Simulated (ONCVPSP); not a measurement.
Ac (Z = 89), optimised norm-conserving Vanderbilt (ONCV), made with ONCVPSP 4.0.1 (LDA (Perdew-Wang 92), scalar-relativistic). Core [Xe] 4f14 5d10, reference 6s2 6p6 6d1.5 7s1.5. Waves: 6s+7s: rc 2.15 bohr, ncon 5, nbas 9, qcut 4.6 1/bohr, 2 projectors; 6p: rc 3.35 bohr, ncon 3, nbas 7, qcut 3.7 1/bohr, 1 projector; 6d: rc 2.80 bohr, ncon 5, nbas 8, qcut 4 1/bohr, 3 projectors, debl 3 Ha; f scattering state at 0.02 Ha: rc 2.85 bohr, ncon 4, nbas 9, qcut 4.5 1/bohr, 2 projectors, debl 2 Ha. Local part: polynomial inside 2.10 bohr (lpopt 5, dvloc0 -1 Ha). Core correction: Teter function, parameters optimised by the program.

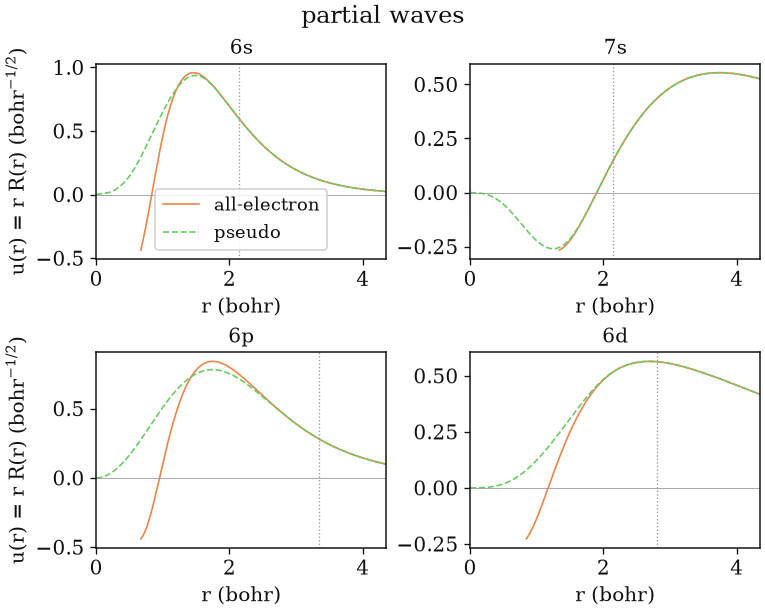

Pseudo-waves (dashed) against the all-electron radial functions (solid). Dotted lines mark the matching radii. The all-electron curves start outside the innermost oscillations, which aren't drawn.

Pseudo-waves: 6s has no node; 7s has a node at about 1.9 bohr; 6p has no node; 6d has no node. A node in 7s is expected, since a lower shell of the same l is also in the valence and the two must stay orthogonal.

* Cutoffs needed: 11 Ha and 42 Ha (the cutoffs at which the residual kinetic energy of the hardest occupied pseudo-wave falls to 1 and 0.1 mHa per electron)
* Ghost test: no bound ghost flagged; GHOST(+) flagged for s at 62.2 eV
* Largest excitation error: -39 meV (all-electron minus pseudo) for 6s2 6p5 6d1 7s2, out of 4 test configurations
* rms error of d²Exc/dni dnj: 4.70 mHa without and 0.41 mHa with the model core

The ONCVPSP run behind this needed 7.7 s on one thread (processor not recorded).
